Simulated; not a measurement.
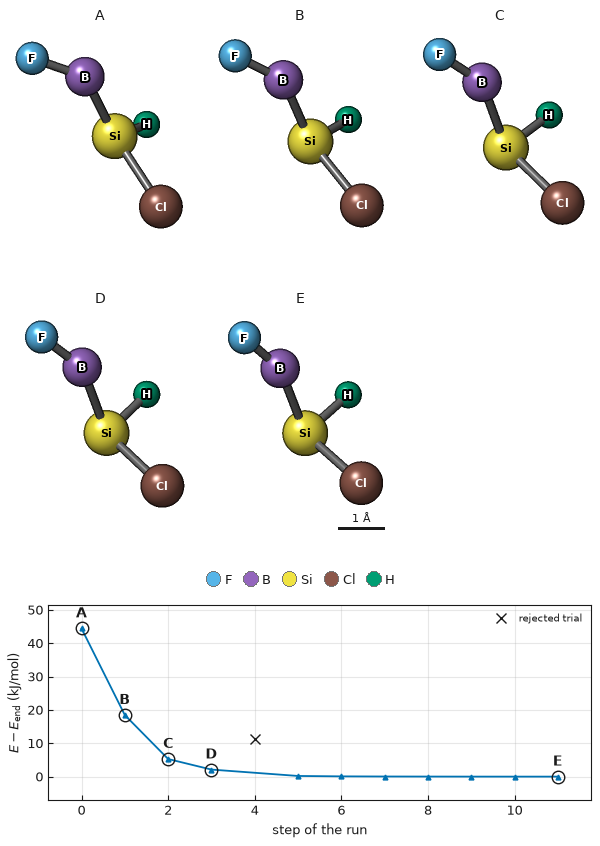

Frames of a relaxation of BSiHClF, marked on the history of the run. Style: ball-and-stick. Shown from a free direction.

Computed with RKS PBE0-D4/def2-TZVP. Settings: force threshold 0.005 eV/Å; at most 200 steps.

**Describe the path.**

The Si atom moves most after the best rigid fit: 0.47 Å. By element the largest moves are Si 0.47 Å, H 0.34 Å, F 0.30 Å, B 0.29 Å, Cl 0.23 Å. Among the contacts that change: B–Si 1.854 → 1.961 Å, Cl–Si 2.041 → 2.108 Å, B–F 1.307 → 1.263 Å, H–Si 1.461 → 1.505 Å. Bond angles that change, for instance: B–Si–H 124.6° → 95.5°, F–B–Si 137.5° → 157.2°, B–Si–Cl 118.1° → 99.7°. After 10 accepted moves (11 points after the start) the energy has fallen by 44.4 kJ/mol. Largest force component: 1.7 eV/Å at the start, 0.0031 eV/Å at the end. The line search rejected the trial step at point 4 of the run, counted from 0. From step 0 to 1: the Si atom moves most (0.18 Å), energy −26.0 kJ/mol. From step 1 to 2: the Si atom moves most (0.19 Å), energy −13.2 kJ/mol. From step 2 to 3: the H atom moves most (0.10 Å), energy −3.17 kJ/mol. From step 3 to 11: the F atom moves most (0.08 Å), energy −2.11 kJ/mol.

```json
{"step": "0", "E − E(0), kJ/mol": "0.00", "largest force component, eV/Å": "1.6858", "note": ""}
{"step": "1", "E − E(0), kJ/mol": "-25.97", "largest force component, eV/Å": "1.7426", "note": ""}
{"step": "2", "E − E(0), kJ/mol": "-39.15", "largest force component, eV/Å": "1.2553", "note": ""}
{"step": "3", "E − E(0), kJ/mol": "-42.32", "largest force component, eV/Å": "0.5705", "note": ""}
{"step": "4", "E − E(0), kJ/mol": "-33.11", "largest force component, eV/Å": "1.6692", "note": "rejected"}
{"step": "5", "E − E(0), kJ/mol": "-44.23", "largest force component, eV/Å": "0.1029", "note": ""}
{"step": "6", "E − E(0), kJ/mol": "-44.35", "largest force component, eV/Å": "0.0377", "note": ""}
{"step": "7", "E − E(0), kJ/mol": "-44.39", "largest force component, eV/Å": "0.0243", "note": ""}
{"step": "8", "E − E(0), kJ/mol": "-44.41", "largest force component, eV/Å": "0.0218", "note": ""}
{"step": "9", "E − E(0), kJ/mol": "-44.43", "largest force component, eV/Å": "0.0201", "note": ""}
{"step": "10", "E − E(0), kJ/mol": "-44.43", "largest force component, eV/Å": "0.0100", "note": ""}
{"step": "11", "E − E(0), kJ/mol": "-44.43", "largest force component, eV/Å": "0.0031", "note": ""}
```

The PBE0-D4/def2-TZVP relaxation behind this (5 atoms in its input) needed 53 s of wall time on 2 threads of Arm Neoverse N1. Command: `dft run in.yaml --threads 2 --pin off --events-out ev --progress --plain --max-ram 4352MiB`. The host was shared, so the time is rough. The program was a development build.
